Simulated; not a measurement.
# Geometry relaxation, with input and output: Zr (part 1 of 2)

The run: geometry relaxation of Zr (P6₃/mmc, 2 atoms in the cell). Method and program: DFT, PBE, PAW with the program's default frozen-core files, scalar-relativistic, no spin polarisation.

The structure was built on a prototype by a generator; it need not be a known phase. It belongs to a series of runs on one base structure; here: bulk cell relaxed. Figures and captions count atoms from 1; the log counts them from 0 in places.

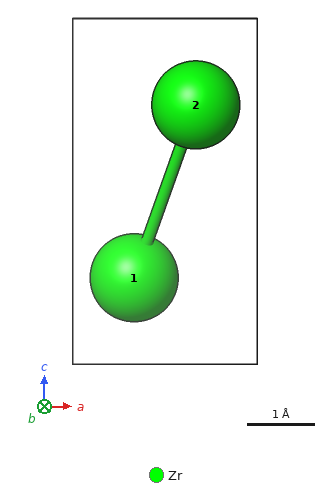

The starting structure (ball-and-stick view of the cell of the calculation, along the b axis; atoms are numbered from 1 in the order of the input).

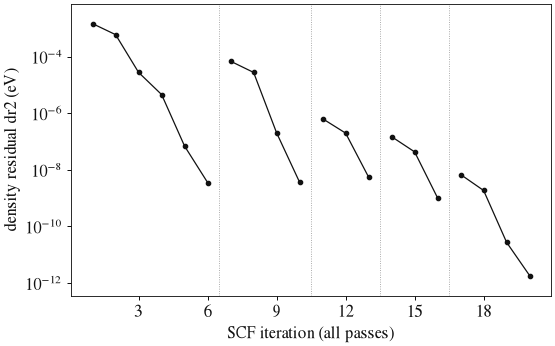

Convergence of the self-consistent field: density residual dr2 against the SCF iteration. The dotted lines part the SCF passes of the relaxation: geometry steps, rejected trials and re-solves on a re-selected basis. The 5 passes take 3 to 6 iterations each, 20 in all.

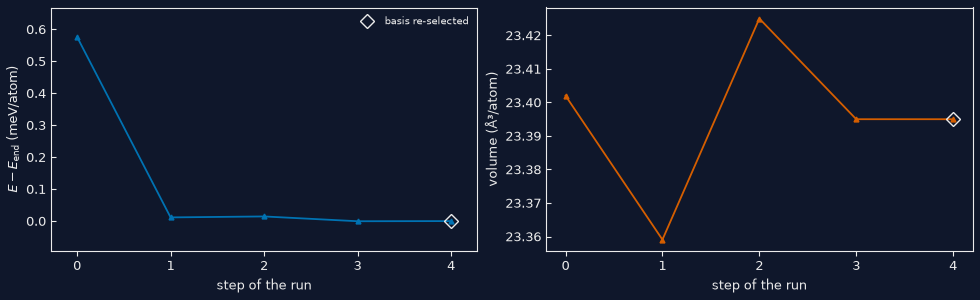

Progress of the relaxation, step by step (the first geometry is step 0 here and step 1 in the log).

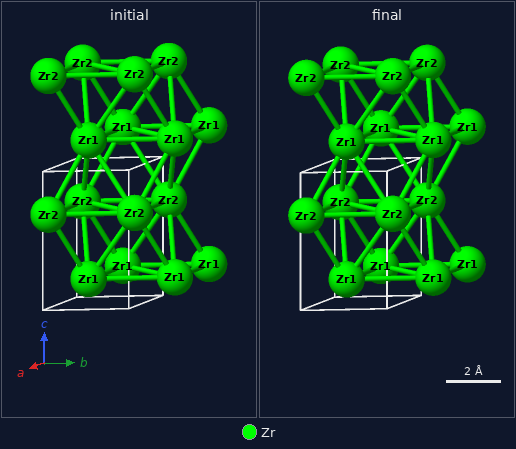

Before (left) and after (right) the relaxation, at one scale (ball-and-stick view of the cell of the calculation, repeated 2 × 2 × 2, seen slightly off an axis). Over 3 geometry steps the energy falls by 0.6 meV per atom. All forces vanish by symmetry, so only the cell relaxes. Pressure: −0.08 GPa at the start and 0.00 GPa at the end. The atoms keep their places relative to the cell (all moves are under 0.005 Å). The drawn cell changes at constant volume: a = b 3.219 → 3.231 Å (+0.4 %), c 5.215 → 5.175 Å (−0.8 %). Among the contacts that change: Zr1–Zr2 3.202 → 3.190 Å, Zr1–Zr1 3.219 → 3.231 Å. The space group stays P6_3/mmc (No. 194). A last SCF at the same geometry on a re-selected plane-wave basis shifts the energy by +0.0 meV per atom. (Atoms are counted from 1 in the order of the input.)

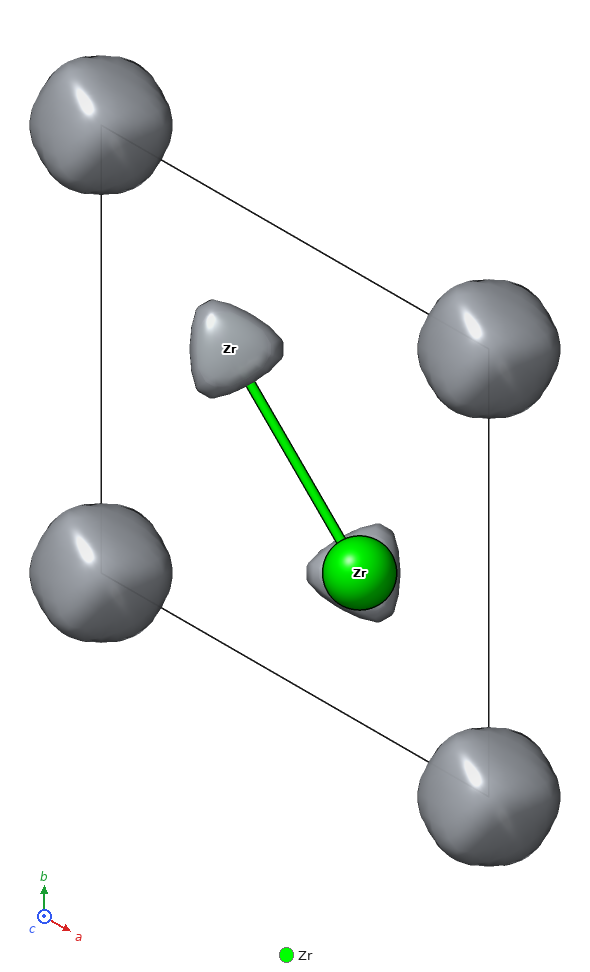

Isosurface of the electron localisation function at 0.6 (grey), seen along the c axis. Core shells and regions of very low density are left out. Sticks mark near contacts. The outline is the cell set on symmetry axes. Profiles from the grid: Zr–Zr (3.19 Å): the ELF is about 0.20 at the midpoint; no shared electron pair. Zr–Zr (3.23 Å): the ELF is about 0.25 at the midpoint (no shared electron pair). Core electrons are frozen (PAW), so the fields are smoothed inside the atomic spheres.

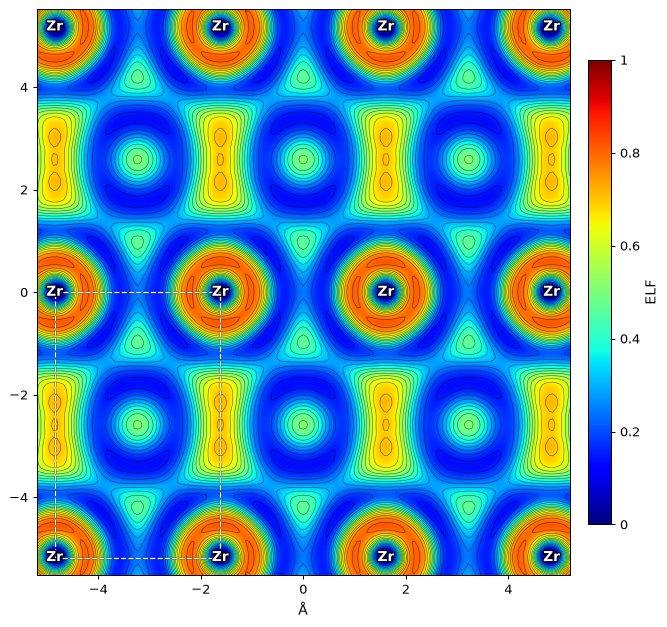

ELF on the (100) plane of the conventional cell. The section cuts through Zr sites. Zr–Zr (3.23 Å): the ELF is about 0.25 at the midpoint (no shared electron pair).  The strong features right at Zr lie inside the PAW spheres (semicore, d or f shells) and say nothing about bonding.

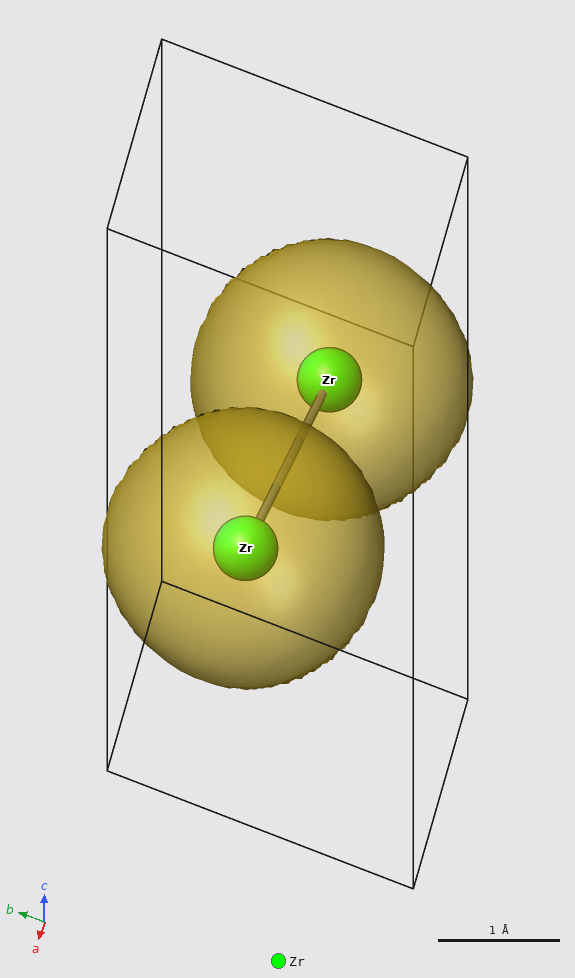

Isosurface of the valence charge density (pseudo) at 0.3 e/Å³ (yellow), seen at an oblique angle. Sticks mark near contacts. The outline is the cell set on symmetry axes. At this value the density breaks into separate islands; it holds about 75 % of the electrons treated as valence (semicore included). It is pinched off along the Zr–Zr (3.19 Å) and Zr–Zr (3.23 Å) contacts. On the grid the lowest density along these lines, outside the cores, is 0.17 e/Å³ (Zr–Zr, 3.19 Å) and 0.17 e/Å³ (Zr–Zr, 3.23 Å).

These pictures come from the run below.

### Input file
```yaml
crystal:
  lattice:
    - [3.2191838095, 0.0, 0.0]
    - [-1.6095919048, 2.7878949585, 0.0]
    - [0.0, 0.0, 5.2150777714]
  atoms:
    - { symbol: Zr, position: [0.3333333333, 0.6666666667, 0.25] }
    - { symbol: Zr, position: [0.6666666667, 0.3333333333, 0.75] }
kpoints:
  mp_grid: { grid: [16, 16, 9] }
scf:
  occupations: { method: fermi_dirac, width: 0.08 }
hamiltonian:
  xc: pbe
  pseudopotentials: { kind: paw }
output:
  forces: true
  stress: true
  write_density: true
  write_potential: true
  elf: true
  volumetric_format: npy
relax:
  f_tol: 0.005
  max_steps: 40
  cell: {}
```

Launched with:
```bash
dft run input.yaml --threads 2 --pin off --max-ram 4096MiB --backend cpu --events-out ev --progress --plain --runs-dir out
```

### The program's output
```
Engine: dft, x86_64-unknown-linux-gnu
Pseudopotentials: kind: paw
Pseudopotential: Zr, paw, valence charge 12, recommended cutoff 420 eV (normal), Zr.paw
Functional definition: PBE
  parameter kappa = 0.804
  parameter beta = 0.06672455060314922
  exchange = pbe_x(kappa = kappa, mu = beta*pi^2/3)
  correlation = pbe_c(beta = beta)
Crystal: 2 atoms, lattice volume = 46.804 Å³
Basis set: ecut = 420 eV, 941 PW (Γ), exchange–correlation on 48×48×72 points (8 copies of the dense FFT grid, shifted against one another)
Bands: 16, of which v1, the nominal top of the filled ones, is band 12 counted from 1 (11 counted from 0)
Symmetry: 24 space group operations
Space group: P63/mmc (ITA 194), of the structure as read, at distance tolerance 3.6e-5 Å
k-points: 150 of 2304
Non-local potential: Zr, projectors of the file, l = 0: 3, l = 1: 2, l = 2: 2, l = 3: 2
PAW form: soft (Blöchl's): semilocal exchange-correlation on the pseudo side does not see the compensation charge
PAW one-centre angular grid: Zr, 590 points (default); XC on 64 Gauss nodes
Initial density: superposition of atomic densities (neutral atoms: chi_scale 0, normalization atom), corrected by the library's trained network
Initial wavefunctions: pseudopotential atomic-orbital guess
Functional: x = pbe(κ = 0.804, μ = 0.2195149727645171), c = pbe(β = 0.06672455060314922)
SCF iter   1: F=—  HF=-8367.692629 eV  |F-HF|=—  |Δ(HF+E_count)|=         —  Δρ=2.83e-3  dr2=1.46e-3  ethr=1.77e-3  ⟨swp⟩=4.8  Hψ=10181  notcnv=0
preconditioner: auto → Kerker (q_TF=auto, 2.441 Å⁻¹)  [metal: Δε(μ)=0.023 eV  Ē_g=3.128 eV  σ=0.080 eV  W_gap=0.07  n_scr=10 (ndim 8)  ℏωp=15.4 eV  f_vac=0.000  D(μ)=2.03/eV (n_scr^D=22)]
SCF iter   2: F=—  HF=-8367.691758 eV  |F-HF|=—  |Δ(HF+E_count)|=   8.72e-4  Δρ=1.71e-3  dr2=5.97e-4  ethr=6.06e-6  ⟨swp⟩=2.8  Hψ=5302  notcnv=0
SCF iter   3: F=—  HF=-8367.692076 eV  |F-HF|=—  |Δ(HF+E_count)|=   3.18e-4  Δρ=2.98e-4  dr2=2.76e-5  ethr=2.49e-6  ⟨swp⟩=3.0  Hψ=4313  notcnv=0
SCF iter   4: F=—  HF=-8367.692073 eV  |F-HF|=—  |Δ(HF+E_count)|=   3.34e-6  Δρ=1.11e-4  dr2=4.56e-6  ethr=1.15e-7  ⟨swp⟩=2.6  Hψ=3999  notcnv=0
iter 5 did not close the SCF: its close was put off for the readings that it lacked (scf_convergence_deferred on its scf_iter line)
SCF iter   5: F=-8367.692072 eV  HF=-8367.692072 eV  |F-HF|=4.22e-9  |Δ(HF+E_count)|=   5.48e-7  Δρ=1.46e-5  dr2=6.85e-8  ethr=1.90e-8  ⟨swp⟩=2.9  Hψ=4358  notcnv=0
SCF iter   6: F=-8367.692072 eV  HF=-8367.692072 eV  |F-HF|=1.34e-9  |Δ(HF+E_count)|=   8.19e-9  Δρ=3.26e-6  dr2=3.55e-9  ethr=2.85e-10  ⟨swp⟩=4.9  Hψ=13292  notcnv=0
SCF 1 converged in 6 iterations: F = -8367.692072 eV  dr2 = 3.55e-9
  greatest PAW one-centre occupation: 0.996 electrons in one spin orbital (limit 2), on the Zr atom at site 1 (counted from 0), in its partial waves of l = 0
relax step   1: F+E_penalty+E_count = -8367.69207207 eV  Δ(F+E_penalty+E_count) = +0.000e0 eV  max|allowed force component| = 5.551e-17 eV/Å  Δτ_max = 0.0000 Å  P = -0.081 GPa  Ω = 46.804 Å³  (6 SCF iters, dr2 threshold 1.00e-7 eV, accepted)
Crystal: 2 atoms, lattice volume = 46.718 Å³
Initial density: handed on by an earlier stage of this run
Initial wavefunctions: those handed on with the density
iter 1 solved again at ethr=1.93e-7 eV; its pass at ethr=3.10e-3 eV (dr2=4.63e-5 eV) is discarded
SCF iter   1: F=—  HF=-8367.693216 eV  |F-HF|=—  |Δ(HF+E_count)|=         —  Δρ=4.51e-4  dr2=6.87e-5  ethr=1.93e-7  ⟨swp⟩=2.8  Hψ=17112  notcnv=0
preconditioner: auto → Kerker (q_TF=auto, 2.442 Å⁻¹)  [metal: Δε(μ)=0.015 eV  Ē_g=3.135 eV  σ=0.080 eV  W_gap=0.05  n_scr=10 (ndim 8)  ℏωp=15.4 eV  f_vac=0.000  D(μ)=1.99/eV (n_scr^D=22)]
SCF iter   2: F=—  HF=-8367.693207 eV  |F-HF|=—  |Δ(HF+E_count)|=   9.58e-6  Δρ=2.70e-4  dr2=2.76e-5  ethr=1.93e-7  ⟨swp⟩=1.0  Hψ=2400  notcnv=0
SCF iter   3: F=—  HF=-8367.693201 eV  |F-HF|=—  |Δ(HF+E_count)|=   5.73e-6  Δρ=2.85e-5  dr2=2.02e-7  ethr=1.15e-7  ⟨swp⟩=2.0  Hψ=2845  notcnv=0
SCF iter   4: F=-8367.693201 eV  HF=-8367.693201 eV  |F-HF|=2.28e-9  |Δ(HF+E_count)|=   2.58e-8  Δρ=3.95e-6  dr2=3.63e-9  ethr=8.33e-10  ⟨swp⟩=7.0  Hψ=13721  notcnv=0
SCF 2 converged in 4 iterations: F = -8367.693201 eV  dr2 = 3.63e-9
relax step   2: F+E_penalty+E_count = -8367.69320104 eV  Δ(F+E_penalty+E_count) = -1.129e-3 eV  max|allowed force component| = 5.089e-17 eV/Å  Δτ_max = 0.0000 Å  P = +0.143 GPa  Ω = 46.718 Å³  energy of the carried Pulay correction = +1.195e-5 eV  (4 SCF iters, dr2 threshold 2.00e-7 eV, accepted)
Crystal: 2 atoms, lattice volume = 46.850 Å³
iter 1 solved again at ethr=2.57e-9 eV; its pass at ethr=3.10e-3 eV (dr2=6.17e-7 eV) is discarded
SCF iter   1: F=—  HF=-8367.693197 eV  |F-HF|=—  |Δ(HF+E_count)|=         —  Δρ=5.15e-5  dr2=6.39e-7  ethr=2.57e-9  ⟨swp⟩=3.2  Hψ=16547  notcnv=0
preconditioner: auto → Kerker (q_TF=auto, 2.440 Å⁻¹)  [metal: Δε(μ)=0.007 eV  Ē_g=3.127 eV  σ=0.080 eV  W_gap=0.02  n_scr=10 (ndim 8)  ℏωp=15.3 eV  f_vac=0.000  D(μ)=1.99/eV (n_scr^D=22)]
SCF iter   2: F=—  HF=-8367.693195 eV  |F-HF|=—  |Δ(HF+E_count)|=   1.67e-6  Δρ=2.83e-5  dr2=1.98e-7  ethr=2.57e-9  ⟨swp⟩=2.0  Hψ=3143  notcnv=0
SCF iter   3: F=-8367.693195 eV  HF=-8367.693195 eV  |F-HF|=4.09e-10  |Δ(HF+E_count)|=   6.04e-8  Δρ=3.76e-6  dr2=5.51e-9  ethr=2.23e-10  ⟨swp⟩=5.1  Hψ=14848  notcnv=0
SCF 3 converged in 3 iterations: F = -8367.693195 eV  dr2 = 5.51e-9
```

Timing: the run behind this (2 atoms in its input) needed 9.9 s on 2 threads of Intel Xeon Platinum 8375C (Ice Lake), with a peak memory of 0.46 GiB. The host was shared, so the time is rough. The program was a development build.
